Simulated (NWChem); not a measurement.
# Geometry relaxation of SiCl$_{3}$ (charge +1) (part 1 of 4)

System: SiCl$_{3}$, charge +1, SMILES Cl[Si+](Cl)Cl.
Method: HF/6-31G*, RHF (NWChem 7.3.0).

The geometry comes from this level: PBE0-D4/def2-TZVP.

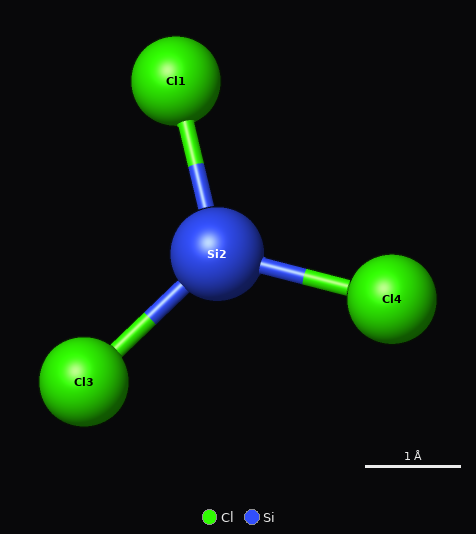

Figure 1. The starting structure (ball-and-stick view, seen at a tilt; atoms are numbered from 1 in the order of the input). Bond lengths as drawn: Cl–Si 1.95 Å.

## The input
```
start a
memory 2200 mb
charge 1

geometry units angstrom
   Cl    -1.556000    -0.622300     0.990900
   Si     0.000000    -0.000100    -0.000100
   Cl     1.772000    -0.669600     0.449500
   Cl    -0.216000     1.292000    -1.440300
end

basis spherical bse
   Cl library 6-31G*
   Si library 6-31G*
end

scf
   thresh 1e-07
   maxiter 80
   print low
end

driver
   maxiter 60
end

freq
   temp 2 298.15 573.15
end

task scf optimize
task scf frequencies
```

Command:
```bash
nwchem a.nw > a.out
```

## What the program printed
```
Northwest Computational Chemistry Package (NWChem) 7.3.0
             --------------------------------------------------------

           Job information
           ---------------

    nwchem branch   = 7.3.0
    use scalapack   = T
    input           = a.nw
    prefix          = a.
    data base       = ./a.db
    status          = startup
    nproc           =        1

           Memory information
           ------------------

    heap     =     72089598 doubles =      550.0 Mbytes
    stack    =     72089595 doubles =      550.0 Mbytes
    global   =    144179200 doubles =     1100.0 Mbytes (distinct from heap & stack)
    total    =    288358393 doubles =     2200.0 Mbytes
    verify   = yes
    hardfail = no

           Directory information
           ---------------------

  0 permanent = .
  0 scratch   = .

                                NWChem Input Module
                                -------------------

 Scaling coordinates for geometry "geometry" by  1.889725989
 (inverse scale =  0.529177249)

 C3H symmetry detected

          ------
          auto-z
          ------
  Looking for out-of-plane bends
  no constraints, skipping    0.0000000000000000
  no constraints, skipping    0.0000000000000000

                             Geometry "geometry" -> ""
                             -------------------------

 Output coordinates in angstroms (scale by  1.889725989 to convert to a.u.)

  No.       Tag          Charge          X              Y              Z
 ---- ---------------- ---------- -------------- -------------- --------------
    1 Cl                  17.0000    -1.94402225     0.10550049     0.00000000
    2 Si                  14.0000     0.00000000     0.00000000    -0.00000000
    3 Cl                  17.0000     0.88064502    -1.73632290     0.00000000
    4 Cl                  17.0000     1.06337723     1.63082241     0.00000000

      Atomic Mass
      -----------

      Cl                34.968850
      Si                27.976930

 Effective nuclear repulsion energy (a.u.)     330.1271757610

            Nuclear Dipole moment (a.u.)
            ----------------------------
        X                 Y               Z
 ---------------- ---------------- ----------------
     0.0000000000     0.0000000000    -0.0000000000

      Symmetry information
      --------------------

 Group name             C3h
 Group number             22
 Group order               6
 No. of unique centers     2

      Symmetry unique atoms

     1    2

                                Z-matrix (autoz)
                                --------

 Units are Angstrom for bonds and degrees for angles

      Type          Name      I     J     K     L     M      Value
      ----------- --------  ----- ----- ----- ----- ----- ----------
    1 Stretch                  1     2                       1.94688
    2 Stretch                  2     3                       1.94688
    3 Stretch                  2     4                       1.94688
    4 Bend                     1     2     3               120.00000
    5 Bend                     1     2     4               120.00000
    6 Bend                     3     2     4               120.00000
    7 Torsion                  1     2     3     4        -180.00000
    8 Torsion                  1     2     4     3         180.00000
    9 Torsion                  3     2     1     4         180.00000
   10 Torsion                  1     4     2     3        -180.00000
   11 Torsion                  3     1     2     4        -180.00000
   12 Torsion                  1     3     2     4         180.00000

            XYZ format geometry
            -------------------
     4
 geometry
 Cl                   -1.94402225     0.10550049     0.00000000
 Si                    0.00000000     0.00000000    -0.00000000
 Cl                    0.88064502    -1.73632290     0.00000000
 Cl                    1.06337723     1.63082241     0.00000000

 ==============================================================================
                                internuclear distances
 ------------------------------------------------------------------------------
       center one      |      center two      | atomic units |  angstroms
 ------------------------------------------------------------------------------
    2 Si               |   1 Cl               |     3.67908  |     1.94688
    3 Cl               |   2 Si               |     3.67908  |     1.94688
    4 Cl               |   2 Si               |     3.67908  |     1.94688
 ------------------------------------------------------------------------------
                         number of included internuclear distances:          3
 ==============================================================================

 ==============================================================================
                                 internuclear angles
 ------------------------------------------------------------------------------
        center 1       |       center 2       |       center 3       |  degrees
 ------------------------------------------------------------------------------
    1 Cl               |   2 Si               |   3 Cl               |   120.00
    1 Cl               |   2 Si               |   4 Cl               |   120.00
    3 Cl               |   2 Si               |   4 Cl               |   120.00
 ------------------------------------------------------------------------------
                            number of included internuclear angles:          3
 ==============================================================================

                      Basis "ao basis" -> "" (spherical)
                      -----
  [basis functions not shown]

 Summary of "ao basis" -> "" (spherical)
 ------------------------------------------------------------------------------
       Tag                 Description            Shells   Functions and Types
 ---------------- ------------------------------  ------  ---------------------
 Cl                          6-31G*                  8       18   4s3p1d
 Si                          6-31G*                  8       18   4s3p1d

                           NWChem Geometry Optimization
                           ----------------------------

  no constraints, skipping    0.0000000000000000
 maximum gradient threshold         (gmax) =   0.000450
 rms gradient threshold             (grms) =   0.000300
 maximum cartesian step threshold   (xmax) =   0.001800
 rms cartesian step threshold       (xrms) =   0.001200
 fixed trust radius                (trust) =   0.300000
 maximum step size to saddle      (sadstp) =   0.100000
 energy precision                  (eprec) =   1.0D-07
 maximum number of steps          (nptopt) =   60
 initial hessian option           (inhess) =    0
 line search option               (linopt) =    1
 hessian update option            (modupd) =    1
 saddle point option              (modsad) =    0
 initial eigen-mode to follow     (moddir) =    0
 initial variable to follow       (vardir) =    0
 follow first negative mode     (firstneg) =    T
 apply conjugacy                    (opcg) =    F
 source of zmatrix                         =   autoz

          -------------------
          Energy Minimization
          -------------------

 Names of Z-matrix variables
    1              2              3              4              5
    6              7              8              9             10
   11             12

 Variables with the same non-blank name are constrained to be equal

 Using diagonal initial Hessian
 Scaling for Hessian diagonals: bonds = 1.00  angles = 0.25  torsions = 0.10

          --------
          Step   0
          --------

                         Geometry "geometry" -> "geometry"
                         ---------------------------------

 Output coordinates in angstroms (scale by  1.889725989 to convert to a.u.)

  No.       Tag          Charge          X              Y              Z
 ---- ---------------- ---------- -------------- -------------- --------------
    1 Cl                  17.0000    -1.94402225     0.10550049     0.00000000
    2 Si                  14.0000     0.00000000     0.00000000    -0.00000000
    3 Cl                  17.0000     0.88064502    -1.73632290     0.00000000
    4 Cl                  17.0000     1.06337723     1.63082241     0.00000000

      Atomic Mass
      -----------

      Cl                34.968850
      Si                27.976930

 Effective nuclear repulsion energy (a.u.)     330.1271757610

            Nuclear Dipole moment (a.u.)
            ----------------------------
        X                 Y               Z
 ---------------- ---------------- ----------------
     0.0000000000     0.0000000000    -0.0000000000

      Symmetry information
      --------------------

 Group name             C3h
 Group number             22
 Group order               6
 No. of unique centers     2

      Symmetry unique atoms

     1    2

                                 NWChem SCF Module
                                 -----------------

  ao basis        = "ao basis"
  functions       =    72
  atoms           =     4
  closed shells   =    32
  open shells     =     0
  charge          =   1.00
  wavefunction    = RHF
  input vectors   = atomic
  output vectors  = ./a.movecs
  use symmetry    = T
  symmetry adapt  = T

 Forming initial guess at       0.0s

 Starting SCF solution at       0.2s

       Final RHF  results
       ------------------

         Total SCF energy =  -1667.175395402207
      One-electron energy =  -2948.712492029055
      Two-electron energy =    951.409920865800
 Nuclear repulsion energy =    330.127175761049

        Time for solution =      3.3s

                              NWChem Gradients Module
                              -----------------------

                         RHF ENERGY GRADIENTS

    atom               coordinates                        gradient
                 x          y          z           x          y          z
   1 Cl     -3.673669   0.199367   0.000000    0.001393  -0.000076   0.000000
   2 Si      0.000000   0.000000  -0.000000    0.000000   0.000000   0.000000
   3 Cl      1.664178  -3.281175   0.000000   -0.000631   0.001245   0.000000
   4 Cl      2.009492   3.081807   0.000000   -0.000762  -0.001169   0.000000

  no constraints, skipping    0.0000000000000000

@ ---- ---------------- -------- -------- -------- -------- -------- --------
@    0   -1667.17539540  0.0D+00  0.00140  0.00070  0.00000  0.00000      4.7

                                Z-matrix (autoz)
                                --------

 Units are Angstrom for bonds and degrees for angles

      Type          Name      I     J     K     L     M      Value     Gradient
      ----------- --------  ----- ----- ----- ----- ----- ---------- ----------
    1 Stretch                  1     2                       1.94688   -0.00140
    2 Stretch                  2     3                       1.94688   -0.00140
    3 Stretch                  2     4                       1.94688   -0.00140
    4 Bend                     1     2     3               120.00000    0.00000
    5 Bend                     1     2     4               120.00000    0.00000
    6 Bend                     3     2     4               120.00000   -0.00000
    7 Torsion                  1     2     3     4        -180.00000    0.00000
    8 Torsion                  1     2     4     3         180.00000   -0.00000
    9 Torsion                  3     2     1     4         180.00000    0.00000
   10 Torsion                  1     4     2     3        -180.00000   -0.00000
   11 Torsion                  3     1     2     4        -180.00000    0.00000
   12 Torsion                  1     3     2     4         180.00000    0.00000

  no constraints, skipping    0.0000000000000000
  no constraints, skipping    0.0000000000000000
  no constraints, skipping    0.0000000000000000
                                 NWChem SCF Module
                                 -----------------

  ao basis        = "ao basis"
  functions       =    72
  atoms           =     4
  closed shells   =    32
  open shells     =     0
  charge          =   1.00
  wavefunction    = RHF
  input vectors   = ./a.movecs
  output vectors  = ./a.movecs
  use symmetry    = T
  symmetry adapt  = T

 Forming initial guess at       4.8s

 Starting SCF solution at       4.8s

       Final RHF  results
       ------------------

         Total SCF energy =  -1667.175403032418
      One-electron energy =  -2948.254028685858
      Two-electron energy =    951.181078663564
 Nuclear repulsion energy =    329.897546989876

        Time for solution =      2.5s

 Line search:
     step= 1.00 grad=-1.1D-05 hess= 3.1D-06 energy=  -1667.175403 mode=downhill
 new step= 1.73                   predicted energy=  -1667.175405
  no constraints, skipping    0.0000000000000000
  no constraints, skipping    0.0000000000000000
  no constraints, skipping    0.0000000000000000

          --------
          Step   1
          --------

                         Geometry "geometry" -> "geometry"
                         ---------------------------------

 Output coordinates in angstroms (scale by  1.889725989 to convert to a.u.)

  No.       Tag          Charge          X              Y              Z
 ---- ---------------- ---------- -------------- -------------- --------------
    1 Cl                  17.0000    -1.94636898     0.10562785     0.00000000
    2 Si                  14.0000     0.00000000     0.00000000    -0.00000000
    3 Cl                  17.0000     0.88170809    -1.73841890     0.00000000
    4 Cl                  17.0000     1.06466089     1.63279105     0.00000000

      Atomic Mass
      -----------

      Cl                34.968850
      Si                27.976930

 Effective nuclear repulsion energy (a.u.)     329.7291434426

            Nuclear Dipole moment (a.u.)
            ----------------------------
        X                 Y               Z
 ---------------- ---------------- ----------------
    -0.0000000000     0.0000000000    -0.0000000000

      Symmetry information
      --------------------

 Group name             C3h
 Group number             22
 Group order               6
 No. of unique centers     2

      Symmetry unique atoms

     1    2

                                 NWChem SCF Module
                                 -----------------

  ao basis        = "ao basis"
  functions       =    72
  atoms           =     4
  closed shells   =    32
  open shells     =     0
  charge          =   1.00
  wavefunction    = RHF
  input vectors   = ./a.movecs
  output vectors  = ./a.movecs
  use symmetry    = T
  symmetry adapt  = T

 Forming initial guess at       7.3s

 Starting SCF solution at       7.3s

       Final RHF  results
       ------------------

         Total SCF energy =  -1667.175404714400
      One-electron energy =  -2947.917805076075
      Two-electron energy =    951.013256919109
 Nuclear repulsion energy =    329.729143442565

        Time for solution =      2.3s

                              NWChem Gradients Module
                              -----------------------

                         RHF ENERGY GRADIENTS
```

Run time: a run of the NWChem calculation behind this (4 atoms in its input) took 48 s (wall time) on one thread of Intel Xeon at 2.8 GHz (Skylake/Cascade Lake). The host was shared with other jobs.
